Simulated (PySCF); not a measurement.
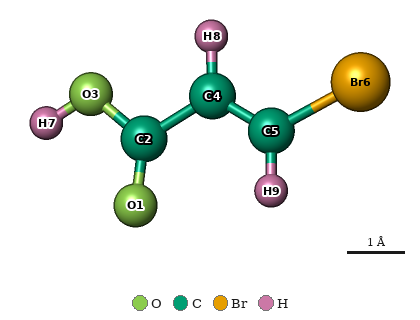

The structure as given in the input (ball-and-stick view, seen at a tilt; atoms are numbered from 1 in the order of the input). Bond lengths as drawn: Br–C 1.87 Å, C–C 1.33 to 1.48 Å, C–H 1.08 Å, C–O 1.20 to 1.34 Å and H–O 0.97 Å.

**C3H3BrO2: a failed or faulty run and its cure**

System: C3H3BrO2.
Method of run 1: GIAO PBE0/pcSseg-1 NMR shielding, non-relativistic, gas phase (PySCF 2.14.0).

Some settings of this run were made unusual or wrong on purpose. The geometry comes from this level: GFN2-xTB. Text and figures count atoms from 1; the logs count them from 0 in places.

## Input, run 1
```
{"job": {"kind": "nmr", "xc": "PBE0", "basis": "pcSseg-1", "pop": false, "grid": 0, "scf": {"max_cycle": 77}}, "charge": 0, "multiplicity": 1}
O     -1.258977    -1.233371    -0.424427
C     -0.965956    -0.146399     0.003425
O     -1.872209     0.739715     0.431558
C      0.404941     0.384023     0.126222
C      1.440288    -0.358028    -0.249441
Br     3.214814     0.216092    -0.136070
H     -2.768001     0.377444     0.345164
H      0.502039     1.380114     0.528271
H      1.316622    -1.353597    -0.649882
```

The first line tells a small driver script what to run in PySCF; the rest is the geometry in Å.

Launched with:
```bash
OMP_NUM_THREADS=1 python <driver script> task.json out
```

Hardware: 1 CPU thread, shared host.

## Output (run 1)
```
final grid: 9744 points
cycle   1  E = -2839.6188204224  dE = -1.399e-01  |g| = 1.132e+00  |ddm| = 2.967e+00
cycle   2  E = -2839.2791923355  dE =  3.396e-01  |g| = 1.651e+00  |ddm| = 2.068e+00
cycle   3  E = -2839.7484907458  dE = -4.693e-01  |g| = 4.269e-01  |ddm| = 1.681e+00
cycle   4  E = -2839.7770883383  dE = -2.860e-02  |g| = 1.524e-01  |ddm| = 3.487e-01
cycle   5  E = -2839.7809132091  dE = -3.825e-03  |g| = 3.331e-02  |ddm| = 1.041e-01
cycle   6  E = -2839.7810737008  dE = -1.605e-04  |g| = 1.285e-02  |ddm| = 2.971e-02
cycle   7  E = -2839.7811119101  dE = -3.821e-05  |g| = 3.312e-03  |ddm| = 1.306e-02
cycle   8  E = -2839.7811141657  dE = -2.256e-06  |g| = 1.053e-03  |ddm| = 2.910e-03
cycle   9  E = -2839.7811144301  dE = -2.643e-07  |g| = 2.352e-04  |ddm| = 1.368e-03
cycle  10  E = -2839.7811144449  dE = -1.487e-08  |g| = 5.591e-05  |ddm| = 3.001e-04
cycle  11  E = -2839.7811144456  dE = -7.039e-10  |g| = 1.069e-05  |ddm| = 8.445e-05
converged SCF energy = -2839.7811144456

GIAO shielding tensors (ppm)
atom      isotropic    diamagn.    paramagn.     s11        s22        s33       span
  0 O      -69.905     402.744    -472.649   -290.021   -210.557    290.863    580.884
  1 C       19.074     247.191    -228.117    -81.707     62.337     76.592    158.299
  2 O      127.180     391.270    -264.089    -10.667    144.452    247.756    258.423
  3 C       52.843     254.365    -201.522    -53.978     80.191    132.316    186.295
  4 C       30.423     250.777    -220.354    -77.511     32.082    136.696    214.207
  5 Br    2036.307    3120.643   -1084.336   1447.332   1960.946   2700.643   1253.311
  6 H       25.535      29.786      -4.251     20.568     22.498     33.540     12.971
  7 H       25.124      30.402      -5.278     22.059     22.130     31.183      9.124
  8 H       23.746      29.189      -5.443     19.608     22.272     29.358      9.750
```

Q: What should be changed in this input?

A: Some settings of this run were drawn to be unusual or wrong; see grid = 0. It converged; results that depend on the unusual settings are not reference values. Spin–orbit coupling is left out, which matters for the heavy atoms.

A run of the same system that converges differs from this input as follows (lines with − go, lines with + come):
```diff
-"pop": false
-"grid": 0
-"scf": {"max_cycle": 77}
```

## Output (run 2)
```
coarse grid: 40648 points
cycle   1  E = -2839.6649107719  dE = -1.378e-01  |g| = 1.139e+00  |ddm| = 2.966e+00
cycle   2  E = -2839.3186187659  dE =  3.463e-01  |g| = 1.663e+00  |ddm| = 2.099e+00
cycle   3  E = -2839.7968721307  dE = -4.783e-01  |g| = 4.293e-01  |ddm| = 1.710e+00
cycle   4  E = -2839.8258187177  dE = -2.895e-02  |g| = 1.534e-01  |ddm| = 3.518e-01
cycle   5  E = -2839.8296891091  dE = -3.870e-03  |g| = 3.349e-02  |ddm| = 1.045e-01
cycle   6  E = -2839.8298513144  dE = -1.622e-04  |g| = 1.282e-02  |ddm| = 2.996e-02
cycle   7  E = -2839.8298893570  dE = -3.804e-05  |g| = 3.317e-03  |ddm| = 1.314e-02
cycle   8  E = -2839.8298916357  dE = -2.279e-06  |g| = 1.053e-03  |ddm| = 2.927e-03
final grid: 85232 points
cycle   9  E = -2839.8298984623  dE =  4.126e-07  |g| = 1.768e-03  |ddm| = 2.916e-03
cycle  10  E = -2839.8298970694  dE =  1.393e-06  |g| = 3.088e-03  |ddm| = 4.195e-03
cycle  11  E = -2839.8298991422  dE = -2.073e-06  |g| = 3.803e-04  |ddm| = 2.565e-03
cycle  12  E = -2839.8298991692  dE = -2.702e-08  |g| = 3.134e-05  |ddm| = 3.031e-04
cycle  13  E = -2839.8298991694  dE = -1.573e-10  |g| = 7.466e-06  |ddm| = 2.741e-05
converged SCF energy = -2839.8298991694

GIAO shielding tensors (ppm)
atom      isotropic    diamagn.    paramagn.     s11        s22        s33       span
  0 O      -69.874     402.845    -472.719   -290.179   -210.183    290.740    580.919
  1 C       18.985     247.144    -228.159    -81.745     62.311     76.388    158.133
  2 O      126.688     391.268    -264.581    -11.311    143.911    247.464    258.775
  3 C       52.853     254.216    -201.364    -53.892     80.255    132.194    186.086
  4 C       30.363     250.624    -220.261    -77.662     32.133    136.619    214.281
  5 Br    2037.630    3120.619   -1082.989   1449.364   1963.994   2699.532   1250.168
  6 H       25.592      29.838      -4.246     20.645     22.546     33.586     12.942
  7 H       25.169      30.462      -5.292     22.104     22.175     31.229      9.126
  8 H       23.783      29.236      -5.453     19.649     22.310     29.391      9.742
```

## The two runs side by side

| quantity | run 1 | run 2 |
| --- | --- | --- |
| outcome | converged | converged |
| total energy (hartree) | −2839.781114 | −2839.829899 |
| HOMO (eV) | −7.90 | −7.90 |
| LUMO (eV) | −1.81 | −1.82 |
| dipole moment (D) | 1.26 | 1.26 |
| shielding of C2 (ppm) | 19.1 | 19.0 |
| shielding of O3 (ppm) | 127.2 | 126.7 |
| shielding of C5 (ppm) | 30.4 | 30.4 |
| shielding of Br6 (ppm) | 2036.3 | 2037.6 |
| shielding of H7 (ppm) | 25.5 | 25.6 |
| shielding of H8 (ppm) | 25.1 | 25.2 |
| shielding of H9 (ppm) | 23.7 | 23.8 |
| SCF iterations | 11 | 13 |
| basis functions | 141 | 141 |
| wall time (shared host) | 6 s | 12 s |

The energy of run 2 is 30.6 kcal/mol lower, which measures how much it depends on this numerical setting. Of all shieldings, the largest change is that of Br6, by +1.3 ppm. This is the error of the numerical integration: a lower energy isn't a better one, and neither grid is shown to be converged. The SCF takes 13 iterations against 11.

Notes on run 2: Spin–orbit coupling is left out, which matters for the heavy atoms.

Hardware for the timed runs behind this: one thread of Arm Neoverse V1. The machines were shared with other jobs.
